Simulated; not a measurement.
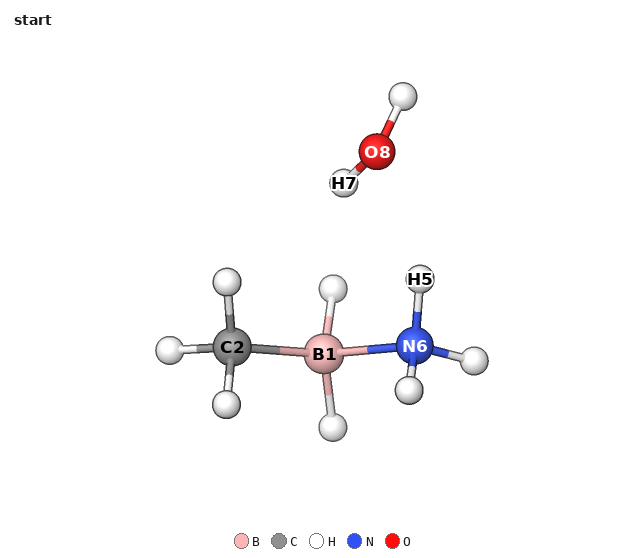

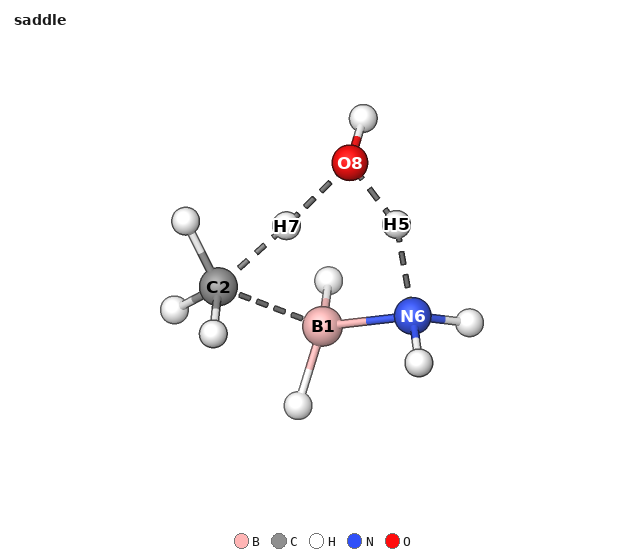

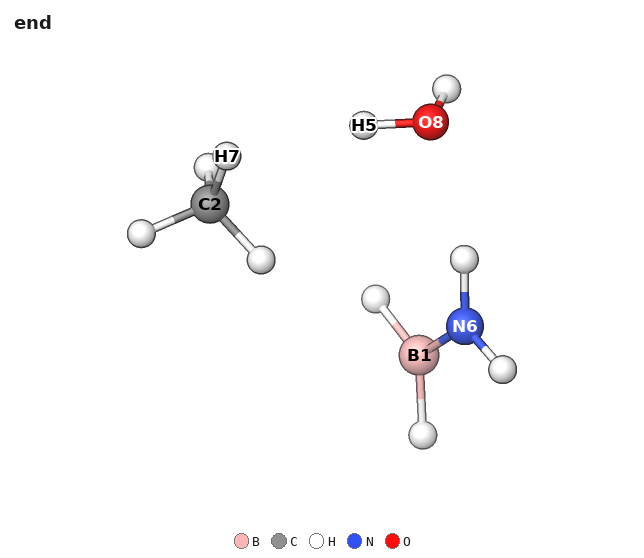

A saddle point and the two end points reached downhill from it. Broken sticks mark bonds that form or break. Charge 0, singlet. Geometries: PBE0-D4/def2-TZVP; all other levels are single points on them, and energies count from the start as drawn. Program: an electronic-structure code. In CBS estimates cores are frozen, and CCSD(T) − MP2 is taken in the smaller basis.

Question: Which bonds form and which break from start to end?

Answer: Formed: C2–H7, H5–O8; broken: B1–C2, H5–N6, H7–O8. At the saddle point C2···H7 is 1.31 Å, H5···O8 is 1.12 Å, B1···C2 is 1.84 Å, H5···N6 is 1.39 Å, H7···O8 is 1.36 Å.

Give the electronic barrier and the reaction energy from start to end in kcal/mol (no zero-point energy) with CCSD(T)/CBS (MP2 limit from def2-TZVPP and def2-QZVPP plus CCSD(T) − MP2); r2SCAN0-D4/def2-TZVPP; PBE0-D4/def2-TZVPP; B2PLYP (frozen core)/def2-TZVPP; SPW92 (LDA)/def2-TZVPP; PBE-D4/def2-TZVPP; ωB97M-V/def2-TZVPP.

| level | barrier | reaction energy |
| --- | --- | --- |
| CCSD(T)/CBS (MP2 limit from def2-TZVPP and def2-QZVPP plus CCSD(T) − MP2) | 47.9 | −6.1 |
| r2SCAN0-D4/def2-TZVPP | 44.1 | −4.3 |
| PBE0-D4/def2-TZVPP | 42.3 | −3.4 |
| B2PLYP (frozen core)/def2-TZVPP | 46.5 | −9.0 |
| SPW92 (LDA)/def2-TZVPP | 29.2 | +4.7 |
| PBE-D4/def2-TZVPP | 37.3 | −4.1 |
| ωB97M-V/def2-TZVPP | 46.0 | −6.1 |

Cost: 18 of the runs behind this (inputs of 14 atoms) took 1 to 7.5 s of wall time each (median 3 s), on 4 threads (processor not recorded). Among them: PBE-D4/def2-TZVPP (3 runs), 1.6 to 1.8 s each; PBE0-D4/def2-TZVPP (3 runs), 2.4 to 2.6 s each; r2SCAN0-D4/def2-TZVPP (3 runs), 3.3 to 3.9 s each; wB97M-V/def2-TZVPP (3 runs), 7 to 7.5 s each. The times give a sense of scale, and aren't a controlled comparison. The program was a development build.
